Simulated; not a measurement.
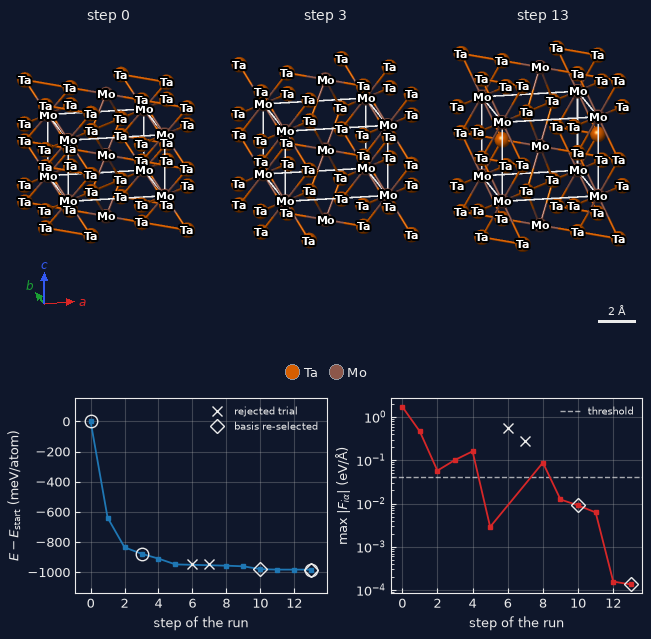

Frames of a relaxation of crystalline Ta2Mo (built on the rutile_136 type) (coarse preliminary run), marked on the history of the run. Style: ball-and-stick. Shown: the cell of the calculation, slightly off an axis.

Case: rutile type (P4_2/mnm, No. 136).

Computed with DFT PBE, scalar-relativistic, plane waves, PAW. Settings: plane-wave cutoff 420 eV; k-point mesh 4 × 4 × 6; occupations gaussian; smearing width 0.1 eV; no spin polarisation; cell and atoms relaxed; force threshold 0.04 eV/Å; at most 70 steps.

What happens along the run?

After 9 accepted moves (13 points after the start) the energy has fallen by 982 meV per atom. The largest force component goes from 1.7 to 0.00014 eV/Å. Pressure: 62.88 GPa at the start and −0.03 GPa at the end. The line search rejected the trial steps at points 6, 7 of the run, counted from 0. At 2 points the geometry stayed and the basis and grid were re-selected for the new cell (energy shift of 18.8 meV per atom at most each time). The largest moves relative to the cell, 0.14 Å, are those of Ta atoms. Mo stays in place. The volume changes by +27.9 %, with a = b 5.414 → 5.385 Å (−0.5 %), c 3.487 → 4.509 Å (+29.3 %). Some distances before and after: Mo–Ta 2.291 → 2.623 Å, Ta–Ta 3.277 → 3.601 Å, Ta–Ta 2.971 → 2.682 Å, Mo–Ta 2.343 → 2.467 Å. Among the angles between lasting bonds that change: Ta–Mo–Ta 99.1° → 118.5°, Ta–Mo–Ta 80.9° → 61.5°, Mo–Ta–Mo 99.1° → 118.5°. The space group stays P4_2/mnm (No. 136). Energy changes below include the shifts from bases selected anew. From step 0 to 3: volume +29.2 %, energy −877 meV per atom. From step 3 to 13: Ta atoms move most (0.13 Å), volume −1.0 %, energy −105 meV per atom.

| step | E − E(0), meV/atom | largest force component, eV/Å | pressure, GPa | volume, Å³/atom | note |
| --- | --- | --- | --- | --- | --- |
| 0 | 0.00 | 1.7328 | 62.88 | 17.038 |  |
| 1 | -637.63 | 0.4642 | 25.83 | 19.289 |  |
| 2 | -834.53 | 0.0575 | 7.46 | 21.168 |  |
| 3 | -876.98 | 0.1015 | 1.33 | 22.007 |  |
| 4 | -909.32 | 0.1610 | -1.02 | 22.294 |  |
| 5 | -947.66 | 0.0029 | -2.00 | 22.234 |  |
| 6 | -945.31 | 0.5556 | -1.56 | 21.879 | rejected |
| 7 | -947.67 | 0.2807 | 4.49 | 21.211 | rejected |
| 8 | -956.18 | 0.0882 | -0.33 | 21.888 |  |
| 9 | -960.29 | 0.0124 | -0.02 | 21.706 |  |
| 10 | -979.12 | 0.0091 | 1.04 | 21.706 | same geometry, new basis |
| 11 | -982.20 | 0.0062 | 0.19 | 21.770 |  |
| 12 | -982.27 | 0.0002 | -0.03 | 21.794 |  |
| 13 | -982.31 | 0.0001 | -0.03 | 21.794 | same geometry, new basis |

The PBE cell relaxation behind this (6 atoms in its input) took 1.9 min on one thread of Arm Neoverse V1, with a peak memory of 0.44 GiB. The command was `dft run input.yaml --threads 1 --pin off --max-ram 2560MiB --backend cpu --events-out ev --progress --plain --runs-dir out`. The host was shared, and the program was a development build.
